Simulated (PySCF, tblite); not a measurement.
# C₃H₆GeN₂O: geometry, infrared bands and NMR shifts

What infrared bands and NMR shifts should C₃H₆GeN₂O (`C[N](C=O)[GeH2][C]#N`) show?

Programs: tblite 0.8.0 and PySCF 2.14.0, with density-fitted response routines of our own. Each step states its level of theory. These are calculated values for one molecule in the gas phase, unless marked as measured. Atoms count from 0, in the outputs and in this text.

### Step 1. The starting structure

13 atoms, charge 0, multiplicity 1; geometry from: force field or distance geometry start.

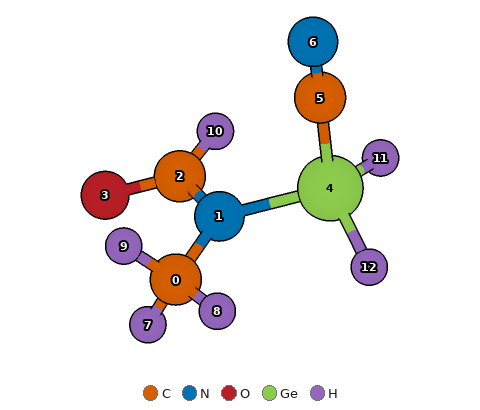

As it starts; carbon orange, nitrogen blue, oxygen red, germanium green, hydrogen purple, atoms numbered.

### Step 2. Relaxing the molecule with GFN2-xTB

The job: settings as JSON, then the geometry in Å.

```
{"job": {"kind": "relax", "xc": "GFN2-xTB", "basis": "xTB"}, "charge": 0, "multiplicity": 1}
C     -0.859200    -1.086700     0.878900
N     -0.462800    -0.148900    -0.174100
C     -1.419000     0.644600    -0.867700
O     -2.648400     0.545500    -0.585300
Ge     1.368000    -0.002200    -0.585100
C      2.024400     1.369400     0.550800
N      2.423700     2.213700     1.269300
H     -1.697900    -1.684000     0.454200
H     -0.029200    -1.729600     1.220600
H     -1.251600    -0.469600     1.724600
H     -1.056100     1.298200    -1.617100
H      1.581000     0.428600    -2.041800
H      2.022700    -1.378400    -0.244900
```

On the command line:

```sh
OMP_NUM_THREADS=1 python probes_run.py task.json out
```

The driver reads the jobs from task.json and runs them one after another.

Standard output:

```text
step      E/eV     max force
  0    -578.20987    5.510
  1    -577.97654   13.919
  2    -578.49688    3.842
  3    -578.50893    3.981
  4    -578.65626    0.937
  5    -578.67936    0.558
  6    -578.69667    0.624
  7    -578.71212    0.234
  8    -578.71585    0.176
  9    -578.72063    0.199
 10    -578.72217    0.160
 11    -578.72337    0.092
 12    -578.72441    0.104
 13    -578.72581    0.140
 14    -578.72720    0.120
 15    -578.72852    0.111
 16    -578.72969    0.096
 17    -578.73066    0.094
 18    -578.73136    0.086
 19    -578.73193    0.095
 20    -578.73245    0.066
 21    -578.73292    0.074
 22    -578.73335    0.072
 23    -578.73380    0.087
 24    -578.73433    0.094
 25    -578.73488    0.102
 26    -578.73529    0.067
 27    -578.73551    0.035
 28    -578.73564    0.031
 29    -578.73574    0.037
 30    -578.73583    0.031
 31    -578.73592    0.032
 32    -578.73604    0.037
 33    -578.73622    0.044
 34    -578.73647    0.059
 35    -578.73676    0.053
 36    -578.73704    0.040
 37    -578.73729    0.044
 38    -578.73754    0.049
 39    -578.73781    0.050
 40    -578.73808    0.045
 41    -578.73831    0.042
 42    -578.73856    0.047
 43    -578.73890    0.071
 44    -578.73937    0.091
 45    -578.73991    0.079
 46    -578.74041    0.063
 47    -578.74086    0.063
 48    -578.74139    0.103
 49    -578.74212    0.137
 50    -578.74299    0.124
 51    -578.74378    0.079
 52    -578.74438    0.065
 53    -578.74495    0.079
 54    -578.74563    0.122
 55    -578.74640    0.187
 56    -578.74712    0.093
 57    -578.74786    0.078
 58    -578.74830    0.088
 59    -578.74877    0.063
 60    -578.74939    0.063
 61    -578.74989    0.066
 62    -578.75033    0.060
 63    -578.75093    0.072
 64    -578.75157    0.072
 65    -578.75216    0.059
 66    -578.75262    0.089
 67    -578.75316    0.080
 68    -578.75388    0.084
 69    -578.75569    0.102
 70    -578.75763    0.143
 71    -578.75947    0.167
 72    -578.76088    0.146
 73    -578.76233    0.105
 74    -578.76309    0.088
 75    -578.76393    0.156
 76    -578.76469    0.204
 77    -578.76541    0.069
 78    -578.76594    0.052
 79    -578.76621    0.043
 80    -578.76667    0.042
 81    -578.76703    0.057
 82    -578.76738    0.058
 83    -578.76769    0.067
 84    -578.76795    0.061
 85    -578.76815    0.103
 86    -578.76827    0.082
 87    -578.76834    0.058
 88    -578.76841    0.024
 89    -578.76848    0.017
 90    -578.76852    0.027
 91    -578.76854    0.024
 92    -578.76856    0.017
 93    -578.76860    0.013
 94    -578.76866    0.016
 95    -578.76871    0.017
 96    -578.76875    0.018
 97    -578.76877    0.016
 98    -578.76879    0.015
 99    -578.76881    0.010
100    -578.76882    0.011
101    -578.76884    0.013
102    -578.76886    0.013
103    -578.76888    0.016
104    -578.76891    0.013
105    -578.76895    0.024
106    -578.76900    0.031
107    -578.76907    0.033
108    -578.76916    0.030
109    -578.76927    0.024
110    -578.76937    0.029
111    -578.76949    0.040
112    -578.76964    0.054
113    -578.76982    0.058
114    -578.76990    0.049
115    -578.76998    0.065
116    -578.77010    0.018
117    -578.77014    0.013
118    -578.77021    0.014
119    -578.77024    0.015
120    -578.77029    0.011
121    -578.77032    0.011
122    -578.77035    0.011
123    -578.77038    0.025
124    -578.77041    0.019
125    -578.77046    0.014
126    -578.77052    0.017
127    -578.77057    0.018
128    -578.77061    0.010
129    -578.77062    0.010
```

Step by step: (not every step is listed) (the energy doesn't fall at every step)

```csv
step,energy from step 0 (eV),largest force (eV/Å)
0,0.0000,5.5099
1,0.2333,13.9195
2,-0.2870,3.8419
3,-0.2991,3.9806
4,-0.4464,0.9368
5,-0.4695,0.5583
6,-0.4868,0.6238
7,-0.5023,0.2341
8,-0.5060,0.1764
19,-0.5221,0.0950
30,-0.5260,0.0309
41,-0.5284,0.0423
52,-0.5345,0.0647
63,-0.5411,0.0722
74,-0.5532,0.0877
85,-0.5583,0.1026
96,-0.5589,0.0181
107,-0.5592,0.0325
118,-0.5603,0.0142
124,-0.5605,0.0190
125,-0.5606,0.0144
126,-0.5607,0.0173
127,-0.5607,0.0178
128,-0.5607,0.0099
129,-0.5607,0.0096
```

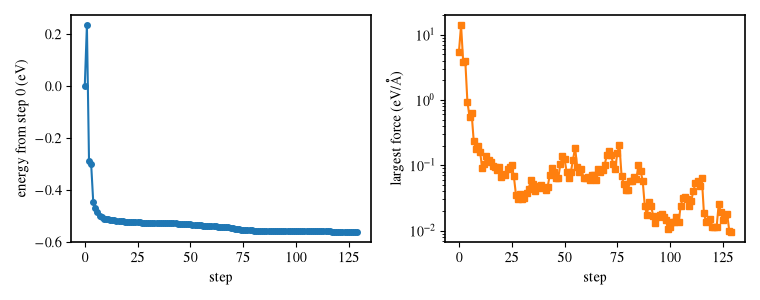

Energy and largest force along the relaxation.

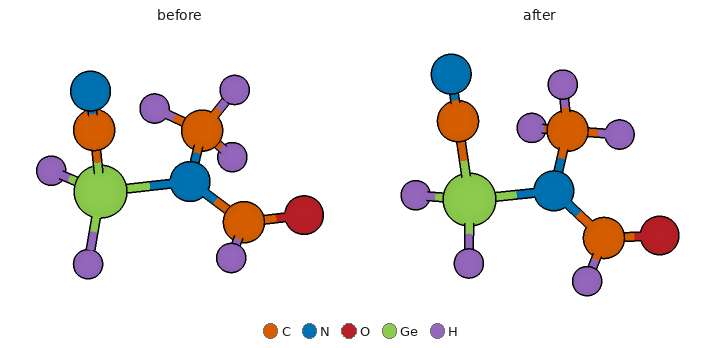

Before and after, at one scale.

Distances of close pairs at the start and the end, largest changes first:

```
   bond  before (Å)  after (Å)  change (Å)
  N1–C2       1.423      1.354      -0.069
  C2–O3       1.265      1.201      -0.064
Ge4–H12       1.562      1.503      -0.058
 C2–H10       1.059      1.111      +0.052
 N1–Ge4       1.882      1.836      -0.046
Ge4–H11       1.534      1.495      -0.039
  C5–N6       1.178      1.144      -0.034
  C0–H9       1.118      1.092      -0.026
```

The end geometry stands in the next job.

### Step 3. Harmonic vibrations with GFN2-xTB

The job: settings as JSON, then the geometry in Å.

```
{"job": {"kind": "ir", "xc": "GFN2-xTB", "basis": "xTB"}, "charge": 0, "multiplicity": 1}
C     -0.808047    -0.838714     0.970523
N     -0.464738    -0.137963    -0.257219
C     -1.473691     0.251704    -1.071367
O     -2.646533     0.070985    -0.886220
Ge     1.306835     0.158597    -0.635776
C      2.007177     1.188144     0.828523
N      2.421472     1.794725     1.705627
H     -1.892409    -0.929895     1.021075
H     -0.357242    -1.833778     0.976639
H     -0.447774    -0.280016     1.837164
H     -1.081625     0.775147    -1.969435
H      1.399048     0.939029    -1.907701
H      2.033138    -1.157476    -0.629562
```

Standard output:

```text
mode    cm-1     km/mol
  1      38.0      5.17
  2      69.8      7.74
  3      78.5      0.07
  4     167.8      1.93
  5     205.4      2.27
  6     250.9      6.40
  7     273.3      8.37
  8     330.1      2.40
  9     369.5     27.44
 10     385.7     40.11
 11     469.8     35.97
 12     479.4     79.19
 13     621.5      6.41
 14     679.8    206.25
 15     753.2    104.40
 16     773.0     54.83
 17     917.0     10.22
 18     992.2     94.91
 19    1108.3      1.05
 20    1138.6     26.98
 21    1290.8    155.69
 22    1391.3     18.01
 23    1396.9     25.14
 24    1458.9     13.84
 25    1468.4     10.36
 26    1775.5    722.47
 27    1963.4    203.43
 28    2047.4    320.74
 29    2338.6     22.40
 30    2703.9    163.67
 31    2956.8     27.56
 32    2969.2     20.26
 33    3018.8      4.32
```

Which atoms move in the most intense modes:

```csv
cm⁻¹,km/mol,atoms
680,206.2,"H12 66 %, H11 27 %"
753,104.4,"H12 44 %, H11 42 %"
992,94.9,"C0 27 %, N1 24 %, C2 14 %, H8 10 %"
1291,155.7,"N1 57 %, C2 18 %"
1776,722.5,"C2 62 %, O3 36 %"
1963,203.4,"H12 83 %, H11 16 %"
2047,320.7,"H11 83 %, H12 15 %"
2704,163.7,H10 94 %
```

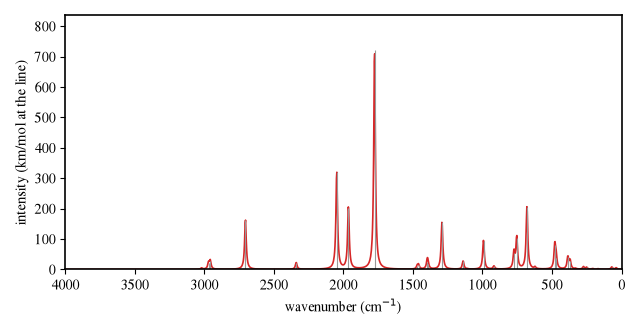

The infrared spectrum from these modes, unscaled. Lines are broadened to a width of 14 cm⁻¹ (Lorentzian).

### Step 4. Nuclear shieldings: PBE0/pcSseg-1

Settings changed since step 3:

```diff
@@ -1,2 +1,2 @@
-{"job": {"kind": "ir", "xc": "GFN2-xTB", "basis": "xTB"}, "charge": 0, "multiplicity": 1}
+{"job": {"kind": "nmr", "xc": "PBE0", "basis": "pcSseg-1"}, "charge": 0, "multiplicity": 1}
 C     -0.808047    -0.838714     0.970523
```

Method: GIAO PBE0/pcSseg-1 NMR shielding, non-relativistic, gas phase.

Standard output:

```text
coarse grid: 53208 points
cycle   1  E = -2378.5855550129  dE =  3.681e-01  |g| = 1.237e+00  |ddm| = 3.442e+00
cycle   2  E = -2377.5105621770  dE =  1.075e+00  |g| = 2.522e+00  |ddm| = 2.925e+00
cycle   3  E = -2378.7494875290  dE = -1.239e+00  |g| = 5.072e-01  |ddm| = 2.591e+00
cycle   4  E = -2378.7916618856  dE = -4.217e-02  |g| = 1.604e-01  |ddm| = 4.149e-01
cycle   5  E = -2378.7950378531  dE = -3.376e-03  |g| = 6.257e-02  |ddm| = 1.330e-01
cycle   6  E = -2378.7958278286  dE = -7.900e-04  |g| = 1.499e-02  |ddm| = 5.238e-02
cycle   7  E = -2378.7958719444  dE = -4.412e-05  |g| = 3.725e-03  |ddm| = 1.358e-02
cycle   8  E = -2378.7958741180  dE = -2.174e-06  |g| = 1.659e-03  |ddm| = 2.865e-03
final grid: 112088 points
cycle   9  E = -2378.7959157527  dE =  1.806e-06  |g| = 3.453e-03  |ddm| = 3.733e-03
cycle  10  E = -2378.7959061277  dE =  9.625e-06  |g| = 7.688e-03  |ddm| = 6.539e-03
cycle  11  E = -2378.7959181465  dE = -1.202e-05  |g| = 4.559e-04  |ddm| = 4.409e-03
cycle  12  E = -2378.7959181902  dE = -4.371e-08  |g| = 1.202e-04  |ddm| = 3.765e-04
cycle  13  E = -2378.7959181932  dE = -3.029e-09  |g| = 1.127e-05  |ddm| = 7.925e-05
cycle  14  E = -2378.7959181933  dE = -2.547e-11  |g| = 5.527e-06  |ddm| = 1.412e-05
converged SCF energy = -2378.7959181933

GIAO shielding tensors (ppm)
atom      isotropic    diamagn.    paramagn.     s11        s22        s33       span
  0 C      159.853     247.249     -87.396    129.472    162.666    187.420     57.948
  1 N      145.143     336.745    -191.602     39.984    183.781    211.665    171.681
  2 C       23.822     246.050    -222.228    -74.065     61.280     84.251    158.316
  3 O     -100.222     398.883    -499.105   -403.401   -225.052    327.787    731.188
  4 Ge    1469.070    2755.668   -1286.598   1378.201   1439.538   1589.472    211.271
  5 C       67.419     264.181    -196.763    -46.611    -41.999    290.866    337.477
  6 N      -98.982     337.382    -436.364   -311.181   -289.929    304.164    615.345
  7 H       26.761      30.562      -3.800     21.450     26.682     32.152     10.702
  8 H       29.465      30.404      -0.939     24.153     27.428     36.813     12.660
  9 H       29.118      31.398      -2.279     23.358     28.248     35.749     12.392
 10 H       23.653      28.673      -5.020     18.217     24.872     27.871      9.653
 11 H       26.656      27.952      -1.296     20.372     21.695     37.899     17.528
 12 H       26.700      27.918      -1.218     20.226     21.722     38.152     17.926
```

Wall time 29 s (1 thread of Arm Neoverse V1, shared host); peak memory 0.73 GiB.

The references, computed at this level on geometries of the same kind, shield at (ppm): ¹H TMS 31.72, ¹³C TMS 186.9, ¹⁵N NH3 267.7, ¹⁷O H2O 336.1, ⁷³Ge GeMe4 1331. Their shielding less the atom's gives the shift. The references are single molecules in the gas phase, so shifts against H2O, NH3, PH3, H3PO4 or CFCl3 are not on the usual liquid scales and can be off by tens of ppm. Atoms listed in one row are averaged.

```
     atoms                              environment  σ (ppm)  δ (ppm)
        C2                    amide carbonyl carbon     23.8    163.1
        C5                           nitrile carbon     67.4    119.5
        C0                methyl carbon bonded to N    159.9     27.1
       H10     hydrogen on an amide carbonyl carbon    23.65     8.06
  H11, H12   hydrogen on a germanium bonded to C, N    26.68     5.04
H7, H8, H9  hydrogen on a methyl carbon bonded to N    28.45     3.27
        N6                         nitrile nitrogen    -99.0    366.7
        N1                      amide-type nitrogen    145.1    122.6
        O3               amide-type carbonyl oxygen   -100.2    436.3
       Ge4            germanium bonded to C, N, 2 H     1469     -138
```

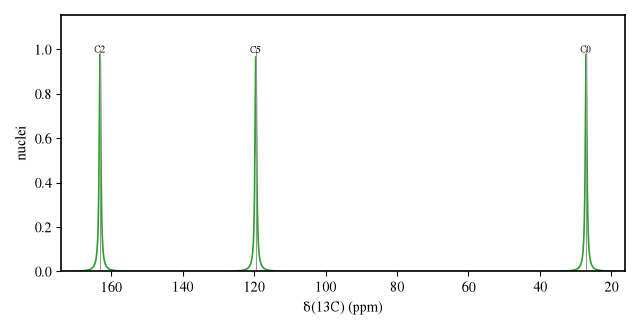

¹³C lines at the computed shifts, without couplings. Lines are broadened to a width of 0.54 ppm (Lorentzian).

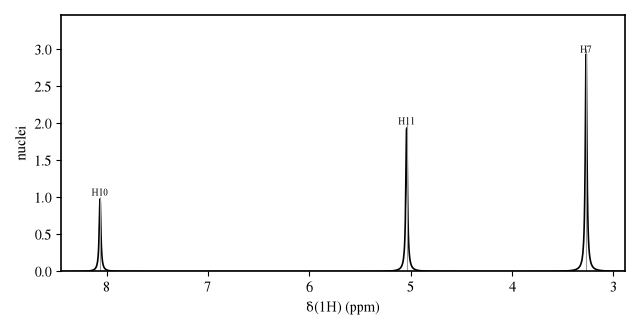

¹H lines at the computed shifts, without couplings. Lines are broadened to a width of 0.02 ppm (Lorentzian).

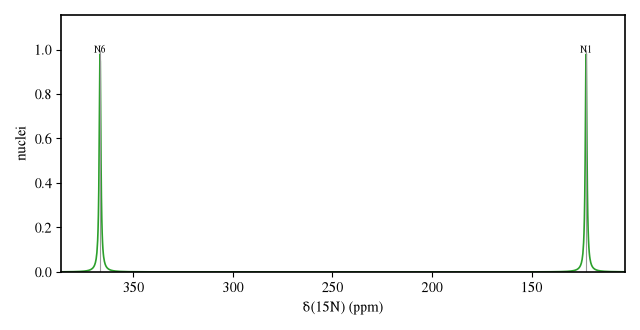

¹⁵N lines at the computed shifts, without couplings. Lines are broadened to a width of 0.98 ppm (Lorentzian).

The run also stored atomic charges by several schemes (e):

```csv
atoms,Mulliken,IAO,Hirshfeld,ESP fit
C0,-0.08,-0.32,-0.07,-0.33
N1,-0.86,-0.42,-0.13,-0.11
C2,0.45,0.31,0.13,0.38
O3,-0.42,-0.46,-0.27,-0.48
Ge4,0.74,0.78,0.46,0.25
C5,-0.19,-0.15,-0.04,0.22
N6,-0.22,-0.18,-0.19,-0.38
```

ESP fit charges:

C0 -0.33; N1 -0.11; C2 0.38; O3 -0.48; Ge4 0.25; C5 0.22; N6 -0.38; H7 0.17; H8 0.12; H9 0.14; H10 0.02; H11 0.01; H12 0.00

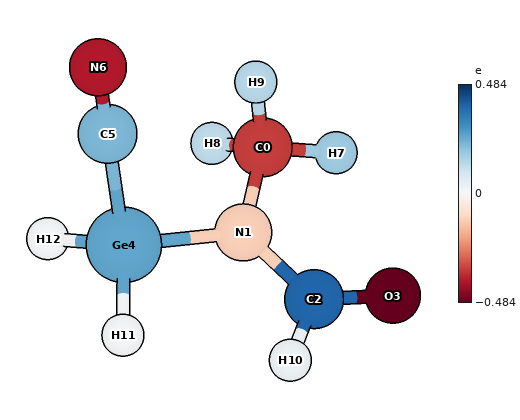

ESP fit charges, as colours on the atoms.

Mayer bond orders: C0–N1 0.90, N1–C2 1.13, C2–O3 1.93, N1–Ge4 0.77, Ge4–C5 0.76, C5–N6 2.96.

### Step 5. Outcome

| quantity | value |
| --- | --- |
| strongest single infrared mode (GFN2-xTB) | 1776 cm⁻¹, 722 km/mol |
| zero-point energy (GFN2-xTB) | 52.7 kcal/mol |
| ¹³C shifts against TMS (PBE0/pcSseg-1) | 163.1, 119.5, 27.1 ppm |
| ¹H shifts against TMS (PBE0/pcSseg-1, means over atoms taken as alike) | 8.06, 5.04, 3.27 ppm |
| ¹⁵N shifts against NH3 (PBE0/pcSseg-1) | 366.7, 122.6 ppm |
| ¹⁷O shifts against H2O (PBE0/pcSseg-1) | 436.3 ppm |
| ⁷³Ge shifts against GeMe4 (PBE0/pcSseg-1) | -138 ppm |

**Reading.** The optimisation took 129 steps and gained 0.561 eV; among the close pairs (by a distance rule), N1–C2 changed most, from 1.423 to 1.354 Å. No mode is imaginary among the 33: a minimum at this level. The strongest single mode, at 1776 cm⁻¹, moves mainly C2 and O3. GFN2-xTB is a fitted tight-binding method: band positions and strengths are rough. Its intensities can rank the bands wrongly. At PBE0/pcSseg-1: The widest tensor belongs to O3: span 731 ppm, with a paramagnetic part of -499 ppm. Spin-orbit coupling is left out, which matters for shieldings and couplings at and beside the heavy atoms.
